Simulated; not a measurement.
**C2H9FSi: molecular dynamics (part 1 of 3)**

System: C2H9FSi.
Method: RKS PBE0/6-31G*.

It belongs to a series of runs on one base structure; here: dynamics from the highest image of the converged band. Figures and captions count atoms from 1; the log counts them from 0 in places.

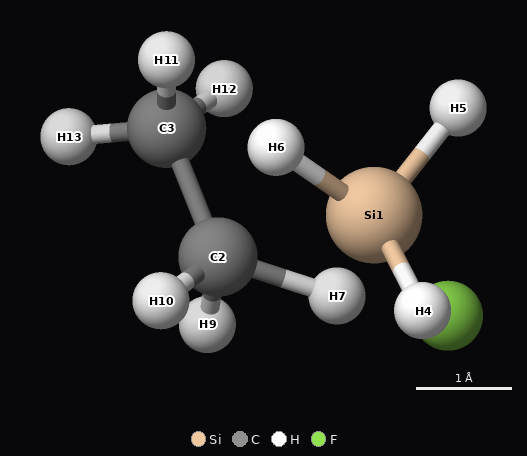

The starting structure (ball-and-stick view, seen at a tilt; atoms are numbered from 1 in the order of the input).

### The input
```yaml
crystal:
  periodic: [false, false, false]
  atoms:
    - { symbol: Si, position_ang: [-0.545037, 0.381064, 1.304762] }
    - { symbol: C, position_ang: [0.684696, 0.187853, -0.431505] }
    - { symbol: C, position_ang: [0.152311, -1.034224, -1.17502] }
    - { symbol: H, position_ang: [-0.094291, 1.161884, 2.486051] }
    - { symbol: H, position_ang: [-1.996277, 0.111378, 1.139408] }
    - { symbol: H, position_ang: [-0.028901, -0.992991, 1.649199] }
    - { symbol: H, position_ang: [-0.059622, 1.278859, -0.188508] }
    - { symbol: F, position_ang: [-0.781988, 2.053203, 0.364915] }
    - { symbol: H, position_ang: [1.027174, 0.924996, -1.183722] }
    - { symbol: H, position_ang: [1.595318, -0.020837, 0.140278] }
    - { symbol: H, position_ang: [-0.115321, -1.837205, -0.480865] }
    - { symbol: H, position_ang: [-0.740345, -0.783441, -1.757446] }
    - { symbol: H, position_ang: [0.902381, -1.430439, -1.867447] }
basis:
  gaussian: { orbitals: "6-31G*" }
hamiltonian:
  xc: pbe0
md:
  timestep: 0.5
  n_steps: 200
  ensemble: nve
  temperature: 100.0
  initial_velocities: maxwell_boltzmann
  seed: 10984
```

Launched with:
```bash
dft run input.yaml --threads 2 --pin off --max-ram 3072MiB --backend cpu --events-out ev --progress --plain --runs-dir out
```

### The program's output
```
Engine: dft, x86_64-unknown-linux-gnu
Functional definition: PBE0
  parameter a = 0.25
  parameter kappa = 0.804
  parameter beta = 0.06672455060314922
  exchange = (1 - a)*pbe_x(kappa = kappa, mu = beta*pi^2/3) + a*exact_x
  correlation = pbe_c(beta = beta)
947 factors; integrals over basis functions are off by at most 6.6e-4 eV
mean field evaluation 1: about -12800.0859 eV, gradient 4.4e1 eV
mean field evaluation 2: about -12799.0005 eV, gradient 5.0e1 eV
mean field evaluation 4: about -12804.1399 eV, gradient 2.1e0 eV
mean field evaluation 8: about -12804.1644 eV, gradient 9.3e-2 eV
mean field -12804.16443824 eV, -470.5443641308 hartree, gradient 2.9e-5 eV, S^2 0.000000; 0 other end points of the search recorded, 0 dependent functions left out
the calculation of the forces begins
reference -12804.16446034 eV, -470.5443649429 hartree; 22, 22 occupied and 60, 60 virtual orbitals, 947 factors
md step     0: t =     0.00 fs  T =   100.0 K  F+E_penalty+E_count = -12804.16443824 eV  E_kin = 0.142186 eV  conserved = -12804.02225224 eV  (25 SCF iters)
these checks for a lower state are left out or cut short: starts, cluster_reference, orbital_swaps, neighbouring_geometries, increment
947 factors; integrals over basis functions are off by at most 6.7e-4 eV
mean field evaluation 16: about -12804.1455 eV, gradient 5.3e-1 eV
mean field -12804.16279041 eV, -470.5443035743 hartree, gradient 1.1e-5 eV, S^2 0.000000; 0 other end points of the search recorded, 0 dependent functions left out
the calculation of the forces begins
reference -12804.16281248 eV, -470.5443043855 hartree; 22, 22 occupied and 60, 60 virtual orbitals, 947 factors
md step     1: t =     0.50 fs  T =    98.9 K  F+E_penalty+E_count = -12804.16279041 eV  E_kin = 0.140557 eV  conserved = -12804.02223378 eV  (23 SCF iters)
[... from here on the SCF iterations and repeated set-up lines of each step are left out, up to the last step ...]
md step     2: t =     1.00 fs  T =    95.6 K  F+E_penalty+E_count = -12804.15809172 eV  E_kin = 0.135906 eV  conserved = -12804.02218595 eV  (23 SCF iters)
md step     3: t =     1.50 fs  T =    90.7 K  F+E_penalty+E_count = -12804.15109061 eV  E_kin = 0.128970 eV  conserved = -12804.02212061 eV  (23 SCF iters)
md step     4: t =     2.00 fs  T =    84.9 K  F+E_penalty+E_count = -12804.14281281 eV  E_kin = 0.120759 eV  conserved = -12804.02205332 eV  (23 SCF iters)
md step     5: t =     2.50 fs  T =    79.0 K  F+E_penalty+E_count = -12804.13431940 eV  E_kin = 0.112321 eV  conserved = -12804.02199831 eV  (23 SCF iters)
md step     6: t =     3.00 fs  T =    73.5 K  F+E_penalty+E_count = -12804.12648410 eV  E_kin = 0.104520 eV  conserved = -12804.02196414 eV  (23 SCF iters)
md step     7: t =     3.50 fs  T =    68.9 K  F+E_penalty+E_count = -12804.11985618 eV  E_kin = 0.097904 eV  conserved = -12804.02195205 eV  (23 SCF iters)
md step     8: t =     4.00 fs  T =    65.2 K  F+E_penalty+E_count = -12804.11464038 eV  E_kin = 0.092684 eV  conserved = -12804.02195613 eV  (23 SCF iters)
md step     9: t =     4.50 fs  T =    62.5 K  F+E_penalty+E_count = -12804.11078583 eV  E_kin = 0.088819 eV  conserved = -12804.02196662 eV  (23 SCF iters)
md step    10: t =     5.00 fs  T =    60.6 K  F+E_penalty+E_count = -12804.10813648 eV  E_kin = 0.086162 eV  conserved = -12804.02197416 eV  (23 SCF iters)
md step    11: t =     5.50 fs  T =    59.5 K  F+E_penalty+E_count = -12804.10658188 eV  E_kin = 0.084609 eV  conserved = -12804.02197248 eV  (23 SCF iters)
md step    12: t =     6.00 fs  T =    59.2 K  F+E_penalty+E_count = -12804.10615740 eV  E_kin = 0.084197 eV  conserved = -12804.02195992 eV  (23 SCF iters)
md step    13: t =     6.50 fs  T =    59.9 K  F+E_penalty+E_count = -12804.10706725 eV  E_kin = 0.085127 eV  conserved = -12804.02193997 eV  (24 SCF iters)
md step    14: t =     7.00 fs  T =    61.7 K  F+E_penalty+E_count = -12804.10963195 eV  E_kin = 0.087712 eV  conserved = -12804.02191977 eV  (24 SCF iters)
md step    15: t =     7.50 fs  T =    64.9 K  F+E_penalty+E_count = -12804.11418496 eV  E_kin = 0.092279 eV  conserved = -12804.02190619 eV  (23 SCF iters)
md step    16: t =     8.00 fs  T =    69.7 K  F+E_penalty+E_count = -12804.12096231 eV  E_kin = 0.099058 eV  conserved = -12804.02190430 eV  (24 SCF iters)
md step    17: t =     8.50 fs  T =    76.0 K  F+E_penalty+E_count = -12804.13002163 eV  E_kin = 0.108106 eV  conserved = -12804.02191606 eV  (24 SCF iters)
md step    18: t =     9.00 fs  T =    83.9 K  F+E_penalty+E_count = -12804.14121732 eV  E_kin = 0.119279 eV  conserved = -12804.02193872 eV  (25 SCF iters)
md step    19: t =     9.50 fs  T =    93.0 K  F+E_penalty+E_count = -12804.15424335 eV  E_kin = 0.132277 eV  conserved = -12804.02196625 eV  (25 SCF iters)
md step    20: t =    10.00 fs  T =   103.2 K  F+E_penalty+E_count = -12804.16872826 eV  E_kin = 0.146737 eV  conserved = -12804.02199142 eV  (25 SCF iters)
md step    21: t =    10.50 fs  T =   114.2 K  F+E_penalty+E_count = -12804.18435227 eV  E_kin = 0.162345 eV  conserved = -12804.02200774 eV  (24 SCF iters)
md step    22: t =    11.00 fs  T =   125.8 K  F+E_penalty+E_count = -12804.20095060 eV  E_kin = 0.178940 eV  conserved = -12804.02201101 eV  (25 SCF iters)
md step    23: t =    11.50 fs  T =   138.2 K  F+E_penalty+E_count = -12804.21857253 eV  E_kin = 0.196571 eV  conserved = -12804.02200141 eV  (25 SCF iters)
md step    24: t =    12.00 fs  T =   151.6 K  F+E_penalty+E_count = -12804.23747525 eV  E_kin = 0.215493 eV  conserved = -12804.02198264 eV  (25 SCF iters)
md step    25: t =    12.50 fs  T =   166.0 K  F+E_penalty+E_count = -12804.25805637 eV  E_kin = 0.236095 eV  conserved = -12804.02196180 eV  (25 SCF iters)
md step    26: t =    13.00 fs  T =   182.0 K  F+E_penalty+E_count = -12804.28073692 eV  E_kin = 0.258790 eV  conserved = -12804.02194681 eV  (25 SCF iters)
md step    27: t =    13.50 fs  T =   199.7 K  F+E_penalty+E_count = -12804.30582476 eV  E_kin = 0.283879 eV  conserved = -12804.02194620 eV  (24 SCF iters)
md step    28: t =    14.00 fs  T =   219.0 K  F+E_penalty+E_count = -12804.33338227 eV  E_kin = 0.311417 eV  conserved = -12804.02196551 eV  (24 SCF iters)
md step    29: t =    14.50 fs  T =   239.9 K  F+E_penalty+E_count = -12804.36313842 eV  E_kin = 0.341132 eV  conserved = -12804.02200596 eV  (24 SCF iters)
md step    30: t =    15.00 fs  T =   261.9 K  F+E_penalty+E_count = -12804.39447896 eV  E_kin = 0.372417 eV  conserved = -12804.02206193 eV  (24 SCF iters)
md step    31: t =    15.50 fs  T =   284.4 K  F+E_penalty+E_count = -12804.42654738 eV  E_kin = 0.404427 eV  conserved = -12804.02212060 eV  (24 SCF iters)
md step    32: t =    16.00 fs  T =   306.8 K  F+E_penalty+E_count = -12804.45845587 eV  E_kin = 0.436291 eV  conserved = -12804.02216514 eV  (24 SCF iters)
md step    33: t =    16.50 fs  T =   328.7 K  F+E_penalty+E_count = -12804.48955216 eV  E_kin = 0.467371 eV  conserved = -12804.02218108 eV  (24 SCF iters)
md step    34: t =    17.00 fs  T =   349.9 K  F+E_penalty+E_count = -12804.51964391 eV  E_kin = 0.497481 eV  conserved = -12804.02216313 eV  (25 SCF iters)
md step    35: t =    17.50 fs  T =   370.6 K  F+E_penalty+E_count = -12804.54907904 eV  E_kin = 0.526961 eV  conserved = -12804.02211808 eV  (24 SCF iters)
md step    36: t =    18.00 fs  T =   391.4 K  F+E_penalty+E_count = -12804.57863386 eV  E_kin = 0.556570 eV  conserved = -12804.02206347 eV  (24 SCF iters)
md step    37: t =    18.50 fs  T =   413.0 K  F+E_penalty+E_count = -12804.60923424 eV  E_kin = 0.587212 eV  conserved = -12804.02202190 eV  (24 SCF iters)
md step    38: t =    19.00 fs  T =   435.8 K  F+E_penalty+E_count = -12804.64159913 eV  E_kin = 0.619586 eV  conserved = -12804.02201318 eV  (25 SCF iters)
md step    39: t =    19.50 fs  T =   459.9 K  F+E_penalty+E_count = -12804.67592217 eV  E_kin = 0.653873 eV  conserved = -12804.02204885 eV  (24 SCF iters)
md step    40: t =    20.00 fs  T =   485.0 K  F+E_penalty+E_count = -12804.71168922 eV  E_kin = 0.689562 eV  conserved = -12804.02212750 eV  (24 SCF iters)
md step    41: t =    20.50 fs  T =   510.2 K  F+E_penalty+E_count = -12804.74769853 eV  E_kin = 0.725465 eV  conserved = -12804.02223378 eV  (24 SCF iters)
md step    42: t =    21.00 fs  T =   534.5 K  F+E_penalty+E_count = -12804.78230147 eV  E_kin = 0.759961 eV  conserved = -12804.02234079 eV  (24 SCF iters)
md step    43: t =    21.50 fs  T =   556.6 K  F+E_penalty+E_count = -12804.81382643 eV  E_kin = 0.791411 eV  conserved = -12804.02241581 eV  (24 SCF iters)
md step    44: t =    22.00 fs  T =   575.8 K  F+E_penalty+E_count = -12804.84108264 eV  E_kin = 0.818650 eV  conserved = -12804.02243269 eV  (24 SCF iters)
md step    45: t =    22.50 fs  T =   591.7 K  F+E_penalty+E_count = -12804.86375991 eV  E_kin = 0.841374 eV  conserved = -12804.02238542 eV  (24 SCF iters)
md step    46: t =    23.00 fs  T =   605.0 K  F+E_penalty+E_count = -12804.88251391 eV  E_kin = 0.860216 eV  conserved = -12804.02229749 eV  (24 SCF iters)
md step    47: t =    23.50 fs  T =   616.4 K  F+E_penalty+E_count = -12804.89861312 eV  E_kin = 0.876400 eV  conserved = -12804.02221342 eV  (24 SCF iters)
md step    48: t =    24.00 fs  T =   626.7 K  F+E_penalty+E_count = -12804.91327196 eV  E_kin = 0.891097 eV  conserved = -12804.02217515 eV  (24 SCF iters)
md step    49: t =    24.50 fs  T =   636.4 K  F+E_penalty+E_count = -12804.92704079 eV  E_kin = 0.904847 eV  conserved = -12804.02219354 eV  (24 SCF iters)
md step    50: t =    25.00 fs  T =   645.2 K  F+E_penalty+E_count = -12804.93965644 eV  E_kin = 0.917415 eV  conserved = -12804.02224151 eV  (24 SCF iters)
md step    51: t =    25.50 fs  T =   652.8 K  F+E_penalty+E_count = -12804.95045004 eV  E_kin = 0.928176 eV  conserved = -12804.02227452 eV  (24 SCF iters)
md step    52: t =    26.00 fs  T =   658.8 K  F+E_penalty+E_count = -12804.95901419 eV  E_kin = 0.936754 eV  conserved = -12804.02226038 eV  (24 SCF iters)
md step    53: t =    26.50 fs  T =   663.6 K  F+E_penalty+E_count = -12804.96568582 eV  E_kin = 0.943490 eV  conserved = -12804.02219602 eV  (24 SCF iters)
md step    54: t =    27.00 fs  T =   667.8 K  F+E_penalty+E_count = -12804.97158309 eV  E_kin = 0.949478 eV  conserved = -12804.02210507 eV  (24 SCF iters)
md step    55: t =    27.50 fs  T =   672.5 K  F+E_penalty+E_count = -12804.97823130 eV  E_kin = 0.956209 eV  conserved = -12804.02202249 eV  (24 SCF iters)
md step    56: t =    28.00 fs  T =   678.7 K  F+E_penalty+E_count = -12804.98700537 eV  E_kin = 0.965027 eV  conserved = -12804.02197877 eV  (24 SCF iters)
md step    57: t =    28.50 fs  T =   686.9 K  F+E_penalty+E_count = -12804.99863843 eV  E_kin = 0.976649 eV  conserved = -12804.02198911 eV  (24 SCF iters)
md step    58: t =    29.00 fs  T =   696.9 K  F+E_penalty+E_count = -12805.01297450 eV  E_kin = 0.990926 eV  conserved = -12804.02204837 eV  (24 SCF iters)
md step    59: t =    29.50 fs  T =   708.2 K  F+E_penalty+E_count = -12805.02904839 eV  E_kin = 1.006917 eV  conserved = -12804.02213184 eV  (24 SCF iters)
md step    60: t =    30.00 fs  T =   719.7 K  F+E_penalty+E_count = -12805.04547719 eV  E_kin = 1.023274 eV  conserved = -12804.02220337 eV  (24 SCF iters)
md step    61: t =    30.50 fs  T =   730.6 K  F+E_penalty+E_count = -12805.06103188 eV  E_kin = 1.038801 eV  conserved = -12804.02223047 eV  (24 SCF iters)
md step    62: t =    31.00 fs  T =   740.5 K  F+E_penalty+E_count = -12805.07514514 eV  E_kin = 1.052941 eV  conserved = -12804.02220378 eV  (24 SCF iters)
md step    63: t =    31.50 fs  T =   749.7 K  F+E_penalty+E_count = -12805.08807076 eV  E_kin = 1.065925 eV  conserved = -12804.02214609 eV  (24 SCF iters)
md step    64: t =    32.00 fs  T =   758.5 K  F+E_penalty+E_count = -12805.10056105 eV  E_kin = 1.078460 eV  conserved = -12804.02210107 eV  (24 SCF iters)
md step    65: t =    32.50 fs  T =   767.4 K  F+E_penalty+E_count = -12805.11323765 eV  E_kin = 1.091135 eV  conserved = -12804.02210279 eV  (24 SCF iters)
md step    66: t =    33.00 fs  T =   776.4 K  F+E_penalty+E_count = -12805.12609171 eV  E_kin = 1.103940 eV  conserved = -12804.02215205 eV  (24 SCF iters)
md step    67: t =    33.50 fs  T =   785.1 K  F+E_penalty+E_count = -12805.13847178 eV  E_kin = 1.116255 eV  conserved = -12804.02221716 eV  (24 SCF iters)
md step    68: t =    34.00 fs  T =   792.8 K  F+E_penalty+E_count = -12805.14954386 eV  E_kin = 1.127285 eV  conserved = -12804.02225896 eV  (24 SCF iters)
md step    69: t =    34.50 fs  T =   799.4 K  F+E_penalty+E_count = -12805.15885635 eV  E_kin = 1.136599 eV  conserved = -12804.02225748 eV  (24 SCF iters)
md step    70: t =    35.00 fs  T =   804.9 K  F+E_penalty+E_count = -12805.16661859 eV  E_kin = 1.144398 eV  conserved = -12804.02222070 eV  (24 SCF iters)
md step    71: t =    35.50 fs  T =   809.8 K  F+E_penalty+E_count = -12805.17356056 eV  E_kin = 1.151386 eV  conserved = -12804.02217467 eV  (24 SCF iters)
md step    72: t =    36.00 fs  T =   814.7 K  F+E_penalty+E_count = -12805.18051663 eV  E_kin = 1.158370 eV  conserved = -12804.02214671 eV  (24 SCF iters)
md step    73: t =    36.50 fs  T =   819.9 K  F+E_penalty+E_count = -12805.18798905 eV  E_kin = 1.165837 eV  conserved = -12804.02215236 eV  (25 SCF iters)
md step    74: t =    37.00 fs  T =   825.5 K  F+E_penalty+E_count = -12805.19589714 eV  E_kin = 1.173708 eV  conserved = -12804.02218891 eV  (24 SCF iters)
md step    75: t =    37.50 fs  T =   830.9 K  F+E_penalty+E_count = -12805.20360823 eV  E_kin = 1.181370 eV  conserved = -12804.02223810 eV  (24 SCF iters)
md step    76: t =    38.00 fs  T =   835.5 K  F+E_penalty+E_count = -12805.21023168 eV  E_kin = 1.187960 eV  conserved = -12804.02227125 eV  (25 SCF iters)
md step    77: t =    38.50 fs  T =   838.9 K  F+E_penalty+E_count = -12805.21508447 eV  E_kin = 1.192825 eV  conserved = -12804.02225948 eV  (24 SCF iters)
md step    78: t =    39.00 fs  T =   841.1 K  F+E_penalty+E_count = -12805.21815299 eV  E_kin = 1.195963 eV  conserved = -12804.02218989 eV  (24 SCF iters)
md step    79: t =    39.50 fs  T =   842.7 K  F+E_penalty+E_count = -12805.22030435 eV  E_kin = 1.198225 eV  conserved = -12804.02207938 eV  (24 SCF iters)
md step    80: t =    40.00 fs  T =   844.7 K  F+E_penalty+E_count = -12805.22304268 eV  E_kin = 1.201069 eV  conserved = -12804.02197387 eV  (24 SCF iters)
md step    81: t =    40.50 fs  T =   848.1 K  F+E_penalty+E_count = -12805.22783589 eV  E_kin = 1.205911 eV  conserved = -12804.02192488 eV  (24 SCF iters)
md step    82: t =    41.00 fs  T =   853.4 K  F+E_penalty+E_count = -12805.23536588 eV  E_kin = 1.213411 eV  conserved = -12804.02195538 eV  (24 SCF iters)
md step    83: t =    41.50 fs  T =   860.2 K  F+E_penalty+E_count = -12805.24519664 eV  E_kin = 1.223154 eV  conserved = -12804.02204274 eV  (24 SCF iters)
md step    84: t =    42.00 fs  T =   867.9 K  F+E_penalty+E_count = -12805.25610537 eV  E_kin = 1.233971 eV  conserved = -12804.02213458 eV  (24 SCF iters)
md step    85: t =    42.50 fs  T =   875.4 K  F+E_penalty+E_count = -12805.26685037 eV  E_kin = 1.244668 eV  conserved = -12804.02218276 eV  (24 SCF iters)
md step    86: t =    43.00 fs  T =   882.4 K  F+E_penalty+E_count = -12805.27687124 eV  E_kin = 1.254700 eV  conserved = -12804.02217121 eV  (24 SCF iters)
md step    87: t =    43.50 fs  T =   889.3 K  F+E_penalty+E_count = -12805.28652174 eV  E_kin = 1.264405 eV  conserved = -12804.02211686 eV  (24 SCF iters)
md step    88: t =    44.00 fs  T =   896.5 K  F+E_penalty+E_count = -12805.29678873 eV  E_kin = 1.274732 eV  conserved = -12804.02205642 eV  (24 SCF iters)
md step    89: t =    44.50 fs  T =   904.9 K  F+E_penalty+E_count = -12805.30871205 eV  E_kin = 1.286686 eV  conserved = -12804.02202567 eV  (24 SCF iters)
md step    90: t =    45.00 fs  T =   914.8 K  F+E_penalty+E_count = -12805.32281359 eV  E_kin = 1.300769 eV  conserved = -12804.02204494 eV  (24 SCF iters)
md step    91: t =    45.50 fs  T =   926.0 K  F+E_penalty+E_count = -12805.33877166 eV  E_kin = 1.316660 eV  conserved = -12804.02211207 eV  (24 SCF iters)
md step    92: t =    46.00 fs  T =   937.7 K  F+E_penalty+E_count = -12805.35545717 eV  E_kin = 1.333255 eV  conserved = -12804.02220265 eV  (24 SCF iters)
md step    93: t =    46.50 fs  T =   948.8 K  F+E_penalty+E_count = -12805.37132322 eV  E_kin = 1.349044 eV  conserved = -12804.02227885 eV  (24 SCF iters)
md step    94: t =    47.00 fs  T =   958.4 K  F+E_penalty+E_count = -12805.38501049 eV  E_kin = 1.362706 eV  conserved = -12804.02230463 eV  (24 SCF iters)
md step    95: t =    47.50 fs  T =   966.1 K  F+E_penalty+E_count = -12805.39591912 eV  E_kin = 1.373654 eV  conserved = -12804.02226553 eV  (24 SCF iters)
md step    96: t =    48.00 fs  T =   972.2 K  F+E_penalty+E_count = -12805.40444588 eV  E_kin = 1.382264 eV  conserved = -12804.02218197 eV  (23 SCF iters)
md step    97: t =    48.50 fs  T =   977.3 K  F+E_penalty+E_count = -12805.41169601 eV  E_kin = 1.389594 eV  conserved = -12804.02210180 eV  (24 SCF iters)
md step    98: t =    49.00 fs  T =   982.3 K  F+E_penalty+E_count = -12805.41878296 eV  E_kin = 1.396711 eV  conserved = -12804.02207196 eV  (24 SCF iters)
md step    99: t =    49.50 fs  T =   987.5 K  F+E_penalty+E_count = -12805.42614196 eV  E_kin = 1.404036 eV  conserved = -12804.02210630 eV  (24 SCF iters)
md step   100: t =    50.00 fs  T =   992.5 K  F+E_penalty+E_count = -12805.43332060 eV  E_kin = 1.411143 eV  conserved = -12804.02217801 eV  (24 SCF iters)
md step   101: t =    50.50 fs  T =   996.7 K  F+E_penalty+E_count = -12805.43936098 eV  E_kin = 1.417119 eV  conserved = -12804.02224183 eV  (24 SCF iters)
md step   102: t =    51.00 fs  T =   999.5 K  F+E_penalty+E_count = -12805.44345356 eV  E_kin = 1.421188 eV  conserved = -12804.02226543 eV  (24 SCF iters)
md step   103: t =    51.50 fs  T =  1000.9 K  F+E_penalty+E_count = -12805.44540570 eV  E_kin = 1.423160 eV  conserved = -12804.02224531 eV  (24 SCF iters)
md step   104: t =    52.00 fs  T =  1001.1 K  F+E_penalty+E_count = -12805.44568424 eV  E_kin = 1.423484 eV  conserved = -12804.02220059 eV  (24 SCF iters)
md step   105: t =    52.50 fs  T =  1000.8 K  F+E_penalty+E_count = -12805.44510537 eV  E_kin = 1.422947 eV  conserved = -12804.02215836 eV  (24 SCF iters)
```

Cost: the PBE0/6-31G* dynamics run behind this (13 atoms in its input) took 3.5 min on 2 threads of Intel Xeon 6975P-C (Granite Rapids), with a peak memory of 0.18 GiB. The host was shared, so the time is rough. The program was a development build.
